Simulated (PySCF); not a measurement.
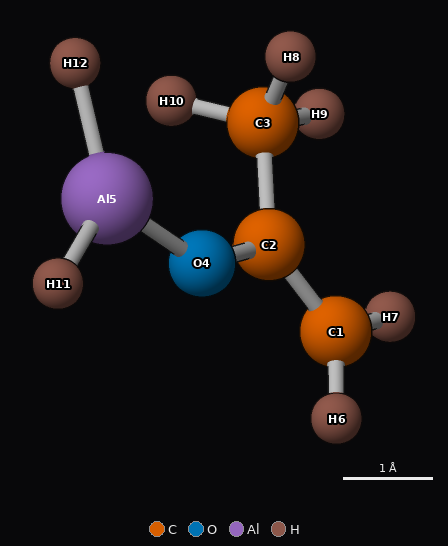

The input geometry of run 1 (ball-and-stick view, seen at a tilt; atoms are numbered from 1 in the order of the input). Sticks mark near contacts.

**Two runs on C$_{3}$H$_{7}$AlO**

System: C$_{3}$H$_{7}$AlO, SMILES C=C(C)[O][AlH2].
Method of run 1: GIAO PBE0/6-31G* NMR shielding, non-relativistic, gas phase (PySCF 2.14.0).

The geometry comes from this level: PBE0-D3(BJ)/def2-SVP. Text and figures count atoms from 1; the logs count them from 0 in places.

The input, run 1:
```
{"job": {"kind": "nmr", "xc": "PBE0", "basis": "6-31G*", "pop": true}, "charge": 0, "multiplicity": 1}
C     -1.383318    -1.403988    -0.538121
C     -0.503379    -0.405814    -0.382812
C     -0.877254     0.984071     0.030341
O      0.809586    -0.613376    -0.599524
Al     2.348206     0.131177    -0.633643
H     -1.045120    -2.395929    -0.842317
H     -2.446641    -1.239180    -0.362903
H     -0.572534     1.713999    -0.738776
H     -1.958339     1.081041     0.191570
H     -0.358178     1.266971     0.961776
H      3.545346    -0.832103    -0.991200
H      2.481251     1.678837    -0.319385
```

The first line tells a small driver script what to run in PySCF; the rest is the geometry in Å.

Launched with:
```bash
OMP_NUM_THREADS=1 python <driver script> task.json out
```

Hardware: 1 CPU thread, shared host.

Output (run 1):
```
coarse grid: 10312 points
cycle   1  E = -435.7697586505  dE =  3.816e-01  |g| = 7.032e-01  |ddm| = 3.013e+00
cycle   2  E = -435.5609714603  dE =  2.088e-01  |g| = 1.213e+00  |ddm| = 1.490e+00
cycle   3  E = -435.8714696986  dE = -3.105e-01  |g| = 1.401e-01  |ddm| = 1.044e+00
cycle   4  E = -435.8748248844  dE = -3.355e-03  |g| = 6.412e-02  |ddm| = 1.516e-01
cycle   5  E = -435.8757852301  dE = -9.603e-04  |g| = 2.191e-02  |ddm| = 7.269e-02
cycle   6  E = -435.8759121501  dE = -1.269e-04  |g| = 3.709e-03  |ddm| = 2.226e-02
cycle   7  E = -435.8759157859  dE = -3.636e-06  |g| = 3.500e-04  |ddm| = 3.429e-03
final grid: 94328 points
cycle   8  E = -435.8269861485  dE = -1.265e-05  |g| = 8.399e-03  |ddm| = 1.674e-02
cycle   9  E = -435.8269704281  dE =  1.572e-05  |g| = 1.236e-02  |ddm| = 1.510e-02
cycle  10  E = -435.8270013138  dE = -3.089e-05  |g| = 1.549e-03  |ddm| = 9.212e-03
cycle  11  E = -435.8270018860  dE = -5.722e-07  |g| = 1.772e-04  |ddm| = 1.519e-03
cycle  12  E = -435.8270018915  dE = -5.455e-09  |g| = 9.657e-05  |ddm| = 2.224e-04
cycle  13  E = -435.8270018938  dE = -2.285e-09  |g| = 2.237e-05  |ddm| = 1.008e-04
cycle  14  E = -435.8270018939  dE = -1.454e-10  |g| = 2.893e-06  |ddm| = 2.960e-05
converged SCF energy = -435.8270018939

GIAO shielding tensors (ppm)
atom      isotropic    diamagn.    paramagn.     s11        s22        s33       span
  0 C      102.178     260.179    -158.001     18.233    130.288    158.013    139.780
  1 C       45.584     243.819    -198.235    -56.986     75.290    118.447    175.433
  2 C      170.233     252.724     -82.491    154.654    164.214    191.831     37.178
  3 O      149.115     390.219    -241.104     40.617    109.749    296.979    256.363
  4 Al     441.576     796.616    -355.040    378.492    428.617    517.619    139.128
  5 H       27.718      30.576      -2.858     25.058     26.116     31.980      6.922
  6 H       27.979      31.008      -3.029     26.147     26.180     31.610      5.463
  7 H       30.212      30.486      -0.274     27.155     28.936     34.545      7.391
  8 H       30.239      30.543      -0.304     26.346     29.673     34.698      8.352
  9 H       30.266      31.121      -0.855     27.243     28.924     34.632      7.389
 10 H       26.876      28.482      -1.606     23.620     24.624     32.384      8.764
 11 H       26.589      28.967      -2.377     23.207     25.323     31.237      8.030
```

Run 2 used a changed input.

The two runs side by side:

| quantity | run 1 | run 2 |
| --- | --- | --- |
| outcome | converged | converged |
| total energy (hartree) | −435.827002 | −435.633250 |
| HOMO (eV) | −6.28 | −6.46 |
| LUMO (eV) | −1.16 | −1.20 |
| dipole moment (D) | 1.14 | 1.19 |
| shielding of C1 (ppm) | 102.2 | 100.2 |
| shielding of C2 (ppm) | 45.6 | 39.9 |
| shielding of Al5 (ppm) | 441.6 | 424.9 |
| shielding of H6 (ppm) | 27.7 | 27.0 |
| shielding of H7 (ppm) | 28.0 | 27.3 |
| shielding of H8 (ppm) | 30.2 | 29.6 |
| shielding of H9 (ppm) | 30.2 | 29.6 |
| SCF iterations | 14 | 14 |
| basis functions | 88 | 109 |
| wall time (shared host) | 6.6 s | 7.6 s |

What was changed in the input?

The change (lines with − go, lines with + come):
```diff
-"basis": "6-31G*"
+"basis": "def2-SVP"
```

The total energy of run 2 is 121.6 kcal/mol higher, which measures the change of settings and not a stability. The HOMO goes from −6.28 to −6.46 eV. The dipole moment goes from 1.14 to 1.19 D. Of all shieldings, the largest change is that of Al5, by −16.7 ppm. The number of SCF iterations is the same. The basis functions go from 88 to 109.

Output (run 2):
```
coarse grid: 10312 points
cycle   1  E = -435.4641473972  dE =  3.404e-01  |g| = 6.885e-01  |ddm| = 3.401e+00
cycle   2  E = -435.2717280776  dE =  1.924e-01  |g| = 1.180e+00  |ddm| = 1.623e+00
cycle   3  E = -435.5612211101  dE = -2.895e-01  |g| = 1.323e-01  |ddm| = 1.141e+00
cycle   4  E = -435.5641346785  dE = -2.914e-03  |g| = 6.375e-02  |ddm| = 1.595e-01
cycle   5  E = -435.5650985897  dE = -9.639e-04  |g| = 2.016e-02  |ddm| = 7.469e-02
cycle   6  E = -435.5652062074  dE = -1.076e-04  |g| = 3.628e-03  |ddm| = 2.200e-02
cycle   7  E = -435.5652096774  dE = -3.470e-06  |g| = 2.835e-04  |ddm| = 3.617e-03
final grid: 94328 points
cycle   8  E = -435.6332341020  dE = -1.606e-05  |g| = 8.608e-03  |ddm| = 2.239e-02
cycle   9  E = -435.6332156045  dE =  1.850e-05  |g| = 1.305e-02  |ddm| = 1.635e-02
cycle  10  E = -435.6332494835  dE = -3.388e-05  |g| = 1.492e-03  |ddm| = 1.048e-02
cycle  11  E = -435.6332500279  dE = -5.444e-07  |g| = 1.837e-04  |ddm| = 1.623e-03
cycle  12  E = -435.6332500338  dE = -5.855e-09  |g| = 9.845e-05  |ddm| = 2.394e-04
cycle  13  E = -435.6332500362  dE = -2.423e-09  |g| = 2.125e-05  |ddm| = 1.076e-04
cycle  14  E = -435.6332500363  dE = -1.359e-10  |g| = 2.836e-06  |ddm| = 3.194e-05
converged SCF energy = -435.6332500363

GIAO shielding tensors (ppm)
atom      isotropic    diamagn.    paramagn.     s11        s22        s33       span
  0 C      100.194     254.143    -153.949     12.425    128.798    159.359    146.933
  1 C       39.886     250.274    -210.388    -68.577     70.375    117.860    186.437
  2 C      170.638     248.490     -77.852    155.035    165.127    191.752     36.717
  3 O      149.420     392.789    -243.369     45.411    106.426    296.424    251.013
  4 Al     424.921     795.151    -370.230    346.533    421.447    506.784    160.251
  5 H       26.961      30.755      -3.794     24.140     25.346     31.398      7.258
  6 H       27.280      31.342      -4.061     25.196     25.629     31.016      5.820
  7 H       29.648      30.068      -0.420     26.517     28.201     34.226      7.710
  8 H       29.648      30.247      -0.600     25.722     28.805     34.416      8.693
  9 H       29.703      31.220      -1.516     26.614     28.185     34.310      7.695
 10 H       26.825      28.419      -1.594     23.549     24.759     32.166      8.617
 11 H       26.590      29.066      -2.476     23.306     25.507     30.957      7.650
```

Hardware used for the timed runs behind this: one thread of Arm Neoverse V1. The machines were shared with other jobs.
